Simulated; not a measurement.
C₃H₄ClNSSi (SMILES [SiH3]c1scnc1Cl)

Input file:

```
crystal:
  periodic: [false, false, false]
  atoms:
    - {symbol: C, position_ang: [-0.328236, 1.035481, 0.993541]}
    - {symbol: C, position_ang: [-0.017385, 2.791050, 2.691701]}
    - {symbol: C, position_ang: [-0.447016, 0.677530, 2.335365]}
    - {symbol: Cl, position_ang: [-0.802488, -0.946974, 2.827839]}
    - {symbol: N, position_ang: [-0.275682, 1.645574, 3.276590]}
    - {symbol: S, position_ang: [0.028564, 2.737040, 0.947973]}
    - {symbol: Si, position_ang: [-0.508323, -0.064739, -0.517826]}
    - {symbol: H, position_ang: [0.511372, -1.166586, -0.478172]}
    - {symbol: H, position_ang: [-1.885623, -0.662022, -0.560037]}
    - {symbol: H, position_ang: [-0.288621, 0.781755, -1.739358]}
    - {symbol: H, position_ang: [0.161477, 3.732423, 3.232186]}
basis:
  gaussian:
    orbitals: def2-SVPD
output: {forces: true, orbitals: {seedname: orbitals}}
hamiltonian:
  xc: {name: PBE0}
```

Command:

```sh
dft run input.yaml --threads 2 --pin off --max-ram 5220MiB --events-out events.jsonl --progress --plain --runs-dir runs
```

Geometry: PBE-D3(BJ)/def2-SVP.

Theory: isolated molecule in a Gaussian basis; Kohn-Sham density functional theory, functional PBE0.

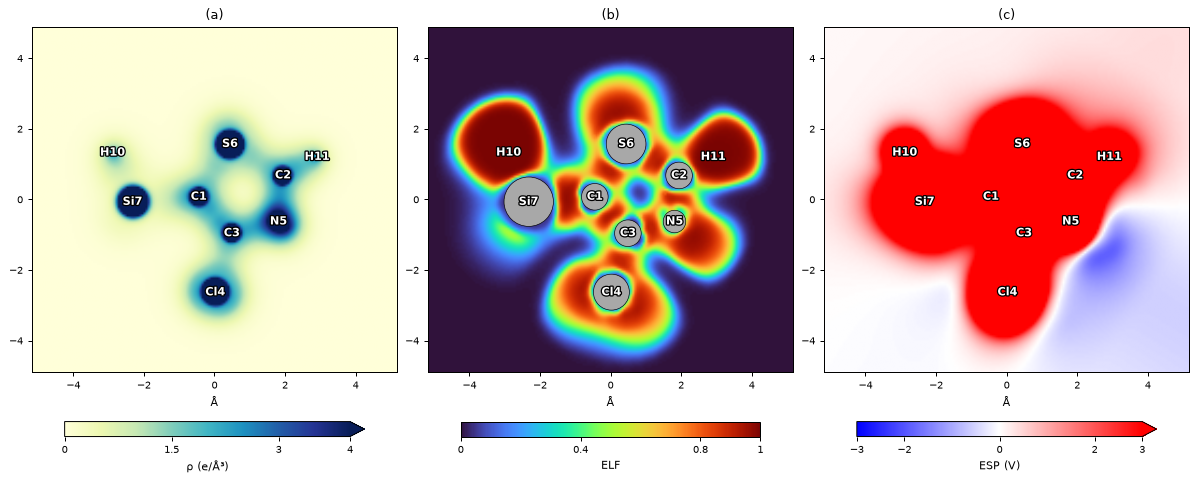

Figure 1. (a) total electron density; (b) electron localisation function; (c) electrostatic potential on the plane of atoms C2, N5 and C3. Grey discs cover the atomic cores in the ELF map.

Q: Read the bonding off the picture.

A:
- The plane passes through C, Cl, N, S, Si and H nuclei.
- C–N (1.31 Å): ρ at the midpoint is about 2.6 e/Å³; the ELF peaks at about 0.90 between the atoms; a covalent bond.
- C–C (1.39 Å): ρ is about 2 e/Å³ halfway; the ELF peaks at about 0.95 between the atoms, as expected for localised, covalent bonding.
- C–Cl (1.73 Å): the density is about 1.4 e/Å³ at the midpoint; the ELF peaks at about 0.90 between the atoms, as expected for localised, covalent bonding.
- C–S (1.74 Å): the density is about 1.4 e/Å³ at the midpoint; the ELF peaks at about 0.90 between the atoms; a covalent bond.
- C–Si (1.88 Å): ρ is about 0.92 e/Å³ halfway; the ELF peaks at about 0.95 between the atoms: localised, covalent bonding.
- The ELF also peaks beside Cl4, N5 and S6, away from the bonds: lone-pair regions.
- In this plane, outside the dense part of the molecule, the potential is most negative (−1.9 V) near N5.

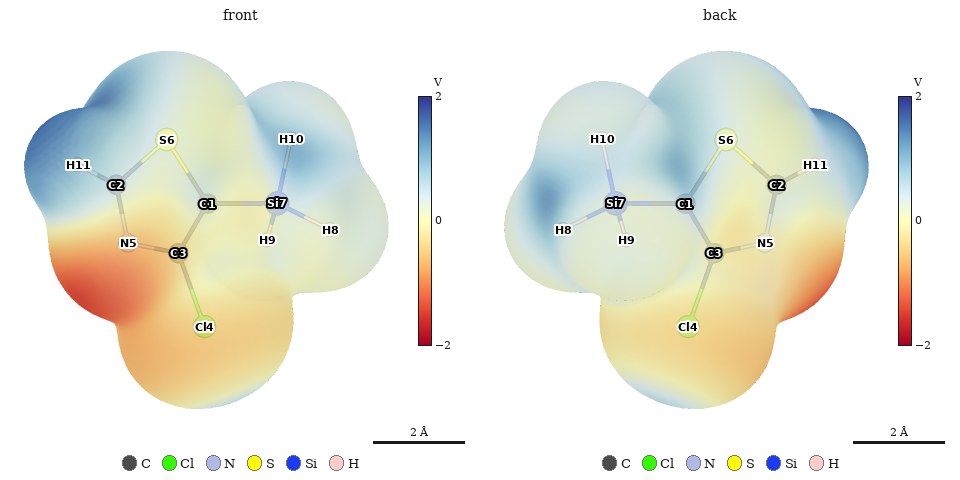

Figure 2. The electrostatic potential painted on the density surface at 0.002 e/bohr³, seen from the front and from behind; red is negative and blue positive.

Q: Where is the surface potential most negative and most positive?

A: The most negative region (about −1.5 V, or −35 kcal/mol for a unit charge) lies over N5, the most positive (about +1.6 V, or +37 kcal/mol for a unit charge) over C2, S6 and H11. Cl4 shows a σ-hole: about +0.6 V, or +14 kcal/mol for a unit charge at the tip opposite its bond, against about −0.3 V, or −7 kcal/mol for a unit charge on its flanks. N5 is a likely acceptor of a hydrogen bond.

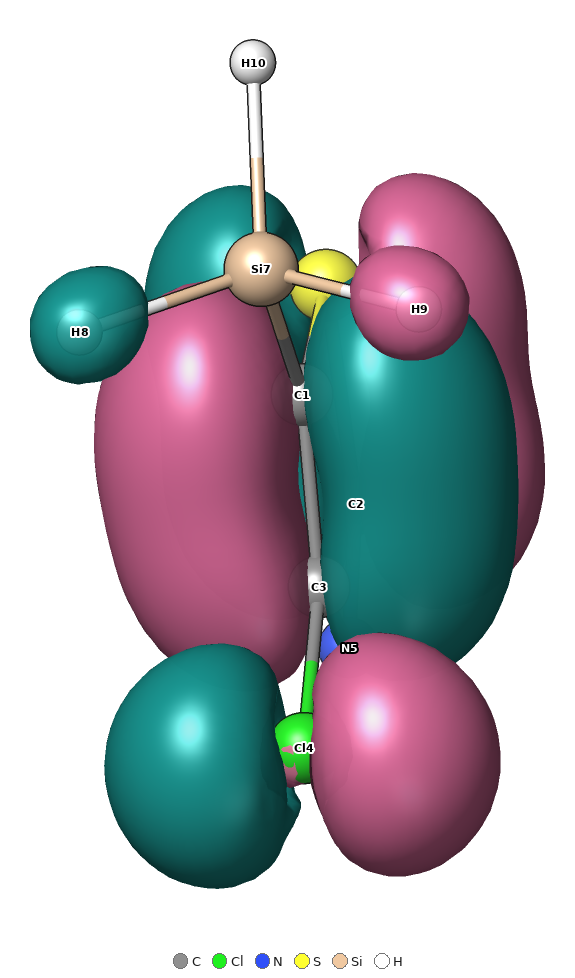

Figure 3. The HOMO at ±0.1 Å⁻³ᐟ² (teal and pink are the two phases), seen at an oblique angle.

Q: Describe this orbital and give its energy.

A: Its weight (Hirshfeld) is mainly on C1 (about 20 %), Cl4 (about 20 %), C3 (about 20 %), C2 (about 15 %) and S6 (about 15 %). Its energy is −7.34 eV.

Run time: the run behind this (11 atoms in its input) took 5.1 s of wall time on 2 threads of Intel Xeon 6975P-C (Granite Rapids). The host was shared, so the time is rough. The program was a development build.
